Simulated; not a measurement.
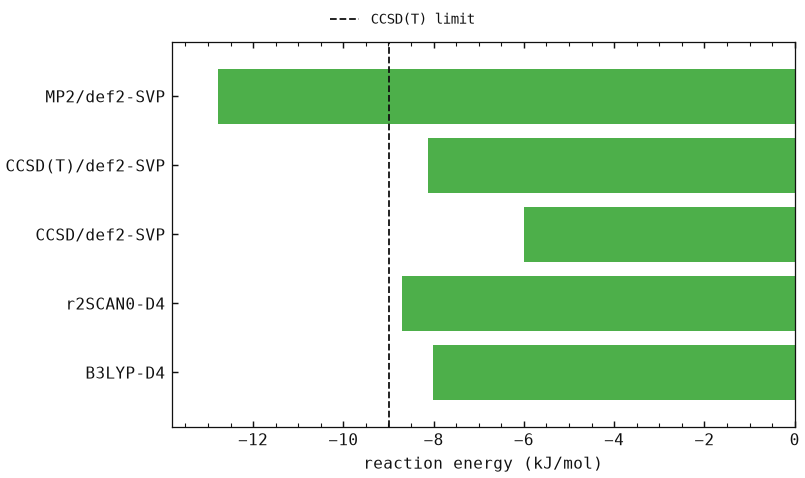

Electronic reaction energy of BH₃S (BS) + CH₃ ([CH3]) [doublet] → BH₂S ([BH]S) [doublet] + CH₄ (C) (SMILES in brackets) at several levels (functionals in def2-TZVPP unless a basis is named), isolated molecules at PBE0-D4 triple-zeta geometries, minima by their frequencies, no zero-point or thermal terms. The line is frozen-core CCSD(T) at the basis limit (scheme: direct). The distance of MP2/def2-SVP, CCSD(T)/def2-SVP and CCSD/def2-SVP to the limit includes basis error.

Q: What range do the values span, the line included?

A: From −12.8 kJ/mol (MP2/def2-SVP) to −6.0 kJ/mol (CCSD/def2-SVP).

Q: Give the values.

A:
```csv
level,kJ/mol,less CCSD(T) limit
MP2/def2-SVP,−12.8,−3.8
CCSD(T)/def2-SVP,−8.1,0.9
CCSD/def2-SVP,−6.0,3.0
r2SCAN0-D4,−8.7,0.3
B3LYP-D4,−8.0,1.0
CCSD(T) limit,−9.0,0.0
```
